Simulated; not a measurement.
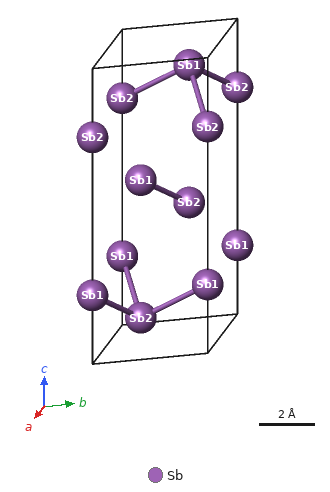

*The input geometry (ball-and-stick view of the cell 3 times as large as that of the calculation, set on its symmetry axes, seen at an oblique angle; atoms are numbered from 1 in the order of the input).*

Near neighbours in the crystal (not all of them lie inside the picture): Sb has 3 Sb at 2.95 Å.

Sb: phonon calculation (part 1 of 2)

System: Sb (R-3m, 2 atoms in the cell).
Method: DFT PBE, scalar-relativistic, plane waves, PAW, no spin polarisation.

It belongs to a series of runs on one base structure; here: electron-phonon coupling, resistivity and closed forms of Tc. Figures and captions count atoms from 1; the log counts them from 0 in places.

**Input file**
```yaml
crystal:
  lattice:
    - [2.1891042541, 1.2638799304, 3.8372177183]
    - [-2.1891042541, 1.2638799304, 3.8372177183]
    - [0.0, -2.5277598608, 3.8372177183]
  atoms:
    - { symbol: Sb, position: [0.2327207375, 0.2327207375, 0.2327207375] }
    - { symbol: Sb, position: [0.7672792625, 0.7672792625, 0.7672792625] }
basis:
  ecutwfc: 420
  ecutrho_ratio: 4
kpoints:
  mp_grid: { grid: [10, 10, 10] }
hamiltonian:
  xc: pbe
scf:
  occupations: { method: methfessel_paxton, width: 0.2 }
output: {}
phonons:
  supercell: [2, 2, 2]
  qpath:
    path:
      - [[0.0, 0.0, 0.0], [0.5, 0.5, 0.5], [0.76100849, 0.23899151, 0.5]]
      - [[0.5, -0.23899151, 0.23899151], [0.5, 0.0, 0.0], [0.0, 0.0, 0.0], [0.36949575, -0.36949575, 0.0]]
      - [[0.63050425, 0.0, 0.36949575], [0.5, 0.0, 0.5], [0.0, 0.0, 0.0]]
    npoints: 6
  electrical_resistivity: { mesh: [20, 20, 20], temperatures: [50, 100, 200, 300, 500] }
  superconductivity: { mesh: [20, 20, 20], eliashberg_equations: false }
```

Machine: 8 threads of Intel Xeon (Sapphire Rapids), 32 GiB of memory available, shared host.

Run as:
```bash
dft run input.yaml --threads 8 --pin off --max-ram 15360MiB --backend cpu --events-out ev --progress --plain --runs-dir out
```

**Output**
```
Engine: dft, x86_64-unknown-linux-gnu
Pseudopotentials: kind: paw
Pseudopotential: Sb, paw, valence charge 15, recommended cutoff 420 eV (normal), Sb.paw
Functional definition: PBE
  parameter kappa = 0.804
  parameter beta = 0.06672455060314922
  exchange = pbe_x(kappa = kappa, mu = beta*pi^2/3)
  correlation = pbe_c(beta = beta)
Crystal: 16 atoms, lattice volume = 509.601 Å³
Basis set: ecut = 420 eV, 9955 PW (Γ), exchange–correlation on 128×128×128 points (8 copies of the dense FFT grid, shifted against one another)
Bands: 152, of which v1, the nominal top of the filled ones, is band 120 counted from 1 (119 counted from 0)
Symmetry: 96 space group operations
k-points: 19 of 125
Non-local potential: Sb, projectors of the file, l = 0: 2, l = 1: 2, l = 2: 2, l = 3: 2
PAW form: soft (Blöchl's): semilocal exchange-correlation on the pseudo side does not see the compensation charge
PAW one-centre angular grid: Sb, 590 points (default); XC on 64 Gauss nodes
Initial density: handed on by an earlier stage of this run
Initial wavefunctions: those handed on with the density
Functional: x = pbe(κ = 0.804, μ = 0.2195149727645171), c = pbe(β = 0.06672455060314922)
SCF iter   1: F=—  HF=-103751.848087 eV  |F-HF|=—  |Δ(HF+E_count)|=         —  Δρ=8.35e-8  dr2=4.65e-11  ethr=1.00e-12  ⟨swp⟩=3.0  Hψ=7248  notcnv=0  defer=21
preconditioner: auto → Kerker (q_TF=auto, 2.407 Å⁻¹)  [metal: Δε(μ)=0.068 eV  Ē_g=8.406 eV  σ=0.200 eV  W_gap=0.28  n_scr=118 (ndim 8)  ℏωp=14.7 eV  f_vac=0.005  D(μ)=1.15/eV (n_scr^D=0)]
SCF iter   2: F=-103751.848087 eV  HF=-103751.848087 eV  |F-HF|=2.91e-11  |Δ(HF+E_count)|=  1.46e-11  S|Δr|=    0.00e0  Δρ=6.00e-8  dr2=2.70e-11  ethr=1.00e-12  ⟨swp⟩=6.1  Hψ=7423  notcnv=0
SCF 1 converged in 2 iterations: F = -103751.848087 eV  dr2 = 2.70e-11
  greatest PAW one-centre occupation: 0.996 electrons in one spin orbital (limit 2), on the Sb atom at site 15 (counted from 0), in its partial waves of l = 2
Symmetry: 2 space group operations
k-points: 39 of 125 (time reversal used)
iter 1 solved again at ethr=3.32e-9 eV; its pass at ethr=3.10e-3 eV (dr2=7.96e-6 eV) is discarded
SCF iter   1: F=—  HF=-103751.848066 eV  |F-HF|=—  |Δ(HF+E_count)|=         —  Δρ=2.22e-5  dr2=1.76e-6  ethr=3.32e-9  ⟨swp⟩=3.0  Hψ=25870  notcnv=0  defer=39
SCF iter   2: F=—  HF=-103751.848065 eV  |F-HF|=—  |Δ(HF+E_count)|=   6.93e-7  S|Δr|=    0.00e0  Δρ=1.36e-5  dr2=7.80e-7  ethr=7.32e-10  ⟨swp⟩=1.0  Hψ=5156  notcnv=0  defer=39
SCF iter   3: F=—  HF=-103751.848065 eV  |F-HF|=—  |Δ(HF+E_count)|=   5.59e-9  S|Δr|=    0.00e0  Δρ=1.62e-6  dr2=4.06e-8  ethr=3.25e-10  ⟨swp⟩=2.0  Hψ=6306  notcnv=0  defer=39
SCF iter   4: F=—  HF=-103751.848065 eV  |F-HF|=—  |Δ(HF+E_count)|=  6.11e-10  S|Δr|=    0.00e0  Δρ=7.08e-7  dr2=9.49e-9  ethr=1.69e-11  ⟨swp⟩=2.0  Hψ=6531  notcnv=0  defer=39
SCF iter   5: F=—  HF=-103751.848065 eV  |F-HF|=—  |Δ(HF+E_count)|=  5.24e-10  S|Δr|=    0.00e0  Δρ=2.51e-7  dr2=1.07e-9  ethr=3.96e-12  ⟨swp⟩=2.0  Hψ=6359  notcnv=0  defer=39
SCF iter   6: F=—  HF=-103751.848065 eV  |F-HF|=—  |Δ(HF+E_count)|=  2.91e-11  S|Δr|=    0.00e0  Δρ=9.51e-8  dr2=9.92e-11  ethr=1.00e-12  ⟨swp⟩=2.0  Hψ=5920  notcnv=0  defer=39
SCF iter   7: F=—  HF=-103751.848065 eV  |F-HF|=—  |Δ(HF+E_count)|=    0.00e0  S|Δr|=    0.00e0  Δρ=3.41e-8  dr2=1.20e-11  ethr=1.00e-12  ⟨swp⟩=1.0  Hψ=5156  notcnv=0  defer=39
SCF iter   8: F=-103751.848065 eV  HF=-103751.848065 eV  |F-HF|=4.37e-11  |Δ(HF+E_count)|=  2.91e-11  S|Δr|=    0.00e0  Δρ=1.40e-8  dr2=1.82e-12  ethr=1.00e-12  ⟨swp⟩=5.4  Hψ=21840  notcnv=0
SCF 2 converged in 8 iterations: F = -103751.848065 eV  dr2 = 1.82e-12
  greatest PAW one-centre occupation: 0.996 electrons in one spin orbital (limit 2), on the Sb atom at site 3 (counted from 0), in its partial waves of l = 2
iter 1 solved again at ethr=1.00e-12 eV; its pass at ethr=3.10e-3 eV (dr2=1.39e-9 eV) is discarded
SCF iter   1: F=—  HF=-103751.848079 eV  |F-HF|=—  |Δ(HF+E_count)|=         —  Δρ=2.89e-7  dr2=2.96e-10  ethr=1.00e-12  ⟨swp⟩=3.0  Hψ=21833  notcnv=0
SCF iter   2: F=—  HF=-103751.848078 eV  |F-HF|=—  |Δ(HF+E_count)|=   6.76e-7  S|Δr|=    0.00e0  Δρ=1.74e-7  dr2=1.37e-10  ethr=1.00e-12  ⟨swp⟩=1.0  Hψ=5156  notcnv=0
SCF iter   3: F=—  HF=-103751.848078 eV  |F-HF|=—  |Δ(HF+E_count)|=  2.91e-11  S|Δr|=    0.00e0  Δρ=3.72e-8  dr2=1.13e-11  ethr=1.00e-12  ⟨swp⟩=1.0  Hψ=5156  notcnv=0
SCF iter   4: F=-103751.848078 eV  HF=-103751.848078 eV  |F-HF|=1.46e-11  |Δ(HF+E_count)|=  1.46e-11  S|Δr|=    0.00e0  Δρ=1.53e-8  dr2=2.06e-12  ethr=1.00e-12  ⟨swp⟩=5.3  Hψ=19537  notcnv=0
SCF 3 converged in 4 iterations: F = -103751.848078 eV  dr2 = 2.06e-12
  greatest PAW one-centre occupation: 0.996 electrons in one spin orbital (limit 2), on the Sb atom at site 13 (counted from 0), in its partial waves of l = 2
Crystal: 2 atoms, lattice volume = 63.700 Å³
Basis set: ecut = 420 eV, 1267 PW (Γ), exchange–correlation on 64×64×64 points (8 copies of the dense FFT grid, shifted against one another)
Bands: 19, of which v1, the nominal top of the filled ones, is band 15 counted from 1 (14 counted from 0)
Symmetry: 12 space group operations
k-points: 116 of 1000
Initial density: superposition of atomic densities (neutral atoms: chi_scale 0, normalization atom), corrected by the library's trained network
Initial wavefunctions: pseudopotential atomic-orbital guess
SCF iter   1: F=—  HF=-12968.982403 eV  |F-HF|=—  |Δ(HF+E_count)|=         —  Δρ=1.62e-3  dr2=1.71e-3  ethr=1.77e-3  ⟨swp⟩=5.6  Hψ=10665  notcnv=0
preconditioner: auto → Kerker (q_TF=auto, 2.407 Å⁻¹)  [metal: Δε(μ)=0.070 eV  Ē_g=8.422 eV  σ=0.200 eV  W_gap=0.29  n_scr=14 (ndim 8)  ℏωp=14.7 eV  f_vac=0.004  D(μ)=0.14/eV (n_scr^D=0)]
SCF iter   2: F=—  HF=-12968.980867 eV  |F-HF|=—  |Δ(HF+E_count)|=   1.54e-3  S|Δr|=    0.00e0  Δρ=9.07e-4  dr2=4.28e-4  ethr=5.70e-6  ⟨swp⟩=2.4  Hψ=4902  notcnv=0
SCF iter   3: F=—  HF=-12968.980994 eV  |F-HF|=—  |Δ(HF+E_count)|=   1.27e-4  S|Δr|=    0.00e0  Δρ=3.19e-4  dr2=5.75e-5  ethr=1.43e-6  ⟨swp⟩=3.0  Hψ=4011  notcnv=0
SCF iter   4: F=—  HF=-12968.981007 eV  |F-HF|=—  |Δ(HF+E_count)|=   1.31e-5  S|Δr|=    0.00e0  Δρ=1.14e-4  dr2=1.01e-5  ethr=1.92e-7  ⟨swp⟩=2.6  Hψ=3530  notcnv=0
SCF iter   5: F=—  HF=-12968.981010 eV  |F-HF|=—  |Δ(HF+E_count)|=   2.65e-6  S|Δr|=    0.00e0  Δρ=3.02e-5  dr2=1.29e-6  ethr=3.37e-8  ⟨swp⟩=2.9  Hψ=3939  notcnv=0
SCF iter   6: F=—  HF=-12968.981011 eV  |F-HF|=—  |Δ(HF+E_count)|=   1.20e-6  S|Δr|=    0.00e0  Δρ=1.39e-5  dr2=1.28e-7  ethr=4.30e-9  ⟨swp⟩=2.0  Hψ=2787  notcnv=0
SCF iter   7: F=—  HF=-12968.981011 eV  |F-HF|=—  |Δ(HF+E_count)|=   3.51e-8  S|Δr|=    0.00e0  Δρ=2.97e-6  dr2=6.87e-9  ethr=4.25e-10  ⟨swp⟩=2.0  Hψ=3947  notcnv=0
SCF iter   8: F=—  HF=-12968.981011 eV  |F-HF|=—  |Δ(HF+E_count)|=   3.87e-9  S|Δr|=    0.00e0  Δρ=8.16e-7  dr2=8.38e-10  ethr=2.29e-11  ⟨swp⟩=3.0  Hψ=4086  notcnv=0
SCF iter   9: F=—  HF=-12968.981011 eV  |F-HF|=—  |Δ(HF+E_count)|=  3.53e-10  S|Δr|=    0.00e0  Δρ=3.19e-7  dr2=9.72e-11  ethr=2.79e-12  ⟨swp⟩=2.0  Hψ=2786  notcnv=0
SCF iter  10: F=-12968.981011 eV  HF=-12968.981011 eV  |F-HF|=1.82e-12  |Δ(HF+E_count)|=  4.73e-11  S|Δr|=    0.00e0  Δρ=7.78e-8  dr2=4.83e-12  ethr=1.00e-12  ⟨swp⟩=2.3  Hψ=4451  notcnv=0
SCF 4 converged in 10 iterations: F = -12968.981011 eV  dr2 = 4.83e-12
  greatest PAW one-centre occupation: 0.996 electrons in one spin orbital (limit 2), on the Sb atom at site 1 (counted from 0), in its partial waves of l = 2
NSCF: frozen V_eff on 116 k-points
NSCF: frozen V_eff on 65 k-points
NSCF: frozen V_eff on 781 k-points
SCF converged after 2 iterations
Stability not checked: this state was not tested for a lower state beside it, because cold or Methfessel-Paxton smearing, or corrected tetrahedra, fill the levels in a way that the test cannot read (fill_not_monotonic; see scf.lower_state_search)
Free energy (F): -103751.848087 eV
Harris-Foulkes:  -103751.848087 eV  (|F-HF|=2.91e-11)
Internal energy: -103751.855309 eV  (E = F + TS)
E sigma→0 (E₀):  -103751.849892 eV
Entropy (-TS):   0.007222 eV (0.451 meV/atom)
Fermi energy:    9.294037 eV
--- Per-component energies (eV) ---
  E_band       = -2874.110818
  E_kinetic    = 3301.780234
  E_local      = -26229.909119  (includes V_loc(G=0)·N_el)
  E_nonlocal   = 5791.936220
  E_hartree    = 11850.563542
  E_xc         = -2210.902325
  E_vxc        = -1534.087416  (∫ρ·V_xc dr)
  E_paw        = -73202.130116  (= ΣΔE_a)
  E_vpaw       = -7904.958004  (= ΣTr[D̂ρ^β])
  E_aug_tail   = -0.000025  (compensation charges beyond the density's cutoff)
  E_ewald      = -23053.193720
  E_smearing   = 0.007222  (= −TS)
  E_closure    = 0.000000  (closes the sum)
  Σ components = -103751.848087   (vs F -103751.848087, Δ=0.00e0)
--- Forces (eV/Å), atoms counted from 1 ---
  atom   1  Sb    -0.00000000     0.00000000    -0.00445922
  atom   2  Sb    -0.00000000    -0.00000000     0.00445922
  atom   3  Sb    -0.00000000     0.00000000    -0.00445922
  atom   4  Sb     0.00000000    -0.00000000     0.00445922
  atom   5  Sb    -0.00000000     0.00000000    -0.00445922
  atom   6  Sb     0.00000000    -0.00000000     0.00445922
  atom   7  Sb    -0.00000000     0.00000000    -0.00445922
  atom   8  Sb     0.00000000    -0.00000000     0.00445922
  atom   9  Sb    -0.00000000     0.00000000    -0.00445922
  atom  10  Sb     0.00000000    -0.00000000     0.00445922
  atom  11  Sb     0.00000000     0.00000000    -0.00445922
  atom  12  Sb    -0.00000000    -0.00000000     0.00445922
  atom  13  Sb    -0.00000000     0.00000000    -0.00445922
  atom  14  Sb     0.00000000    -0.00000000     0.00445922
  atom  15  Sb    -0.00000000     0.00000000    -0.00445922
  atom  16  Sb     0.00000000    -0.00000000     0.00445922
  max |Σ_I F_I| component: 4.97e-17 eV/Å
--- Band table (eV; the first three rows and the last of 19) ---
  k-point 0: bands = ["-20.0713", "-20.0713", "-20.0661", "-20.0661", "-20.0661", "-20.0332", "-20.0332", "-20.0314", "-20.0314", "-20.0314", "-20.0015", "-20.0015", "-20.0015", "-19.9976", "-19.9976", "-19.9907", "-19.9907", "-19.9907", "-19.9875", "-19.9875", "-19.9875", "-19.9837", "-19.9837", "-19.9776", "-19.9776", "-19.9776", "-19.9726", "-19.9574", "-19.9559", "-19.9559", "-19.9559", "-19.9494", "-19.9494", "-19.9494", "-19.9462", "-19.9462", "-19.9462", "-19.9450", "-19.9450", "-19.9450", "-19.9414", "-19.9414", "-19.9414", "-19.9400", "-19.9400", "-19.9400", "-19.9296", "-19.9296", "-19.9296", "-19.9273", "-19.9273", "-19.9273", "-19.9218", "-19.9218", "-19.9218", "-19.9178", "-19.9178", "-19.9178", "-19.9109", "-19.9109", "-19.9075", "-19.9012", "-19.9012", "-19.8939", "-19.8935", "-19.8935", "-19.8935", "-19.8902", "-19.8902", "-19.8902", "-19.8733", "-19.8733", "-19.8733", "-19.8711", "-19.8711", "-19.8325", "-19.8325", "-19.8325", "-19.8294", "-19.8294", "-3.0377", "-1.6499", "-0.8444", "-0.8444", "-0.8444", "-0.8298", "-0.8298", "-0.8298", "-0.0957", "-0.0957", "-0.0957", "0.5767", "1.3441", "1.3441", "1.3441", "4.1833", "4.1833", "4.1833", "4.2209", "5.7906", "5.7906", "5.7906", "5.8649", "5.8649", "5.8649", "7.3596", "7.4256", "7.4256", "7.4256", "7.5239", "7.5239", "7.5239", "7.5983", "7.5983", "8.0438", "8.0438", "8.7530", "9.0135", "9.0135", "9.0135", "9.0817", "9.0817", "9.0817", "9.5319", "9.5319", "9.5332", "9.5332", "9.5332", "9.9080", "9.9080", "9.9080", "10.3501", "10.9608", "10.9608", "10.9608", "11.2813", "11.8886", "11.8886", "13.9593", "13.9593", "13.9593", "14.5204", "14.5204", "14.6177", "14.6177", "14.6177", "14.6352", "15.7763", "15.7763", "15.7763", "16.0144", "16.1659"]
```

The PBE phonon run behind this needed 81 s (wall time) on 8 threads of Intel Xeon Platinum 8488C (Sapphire Rapids). The machine was shared with other jobs. The program was a development build.
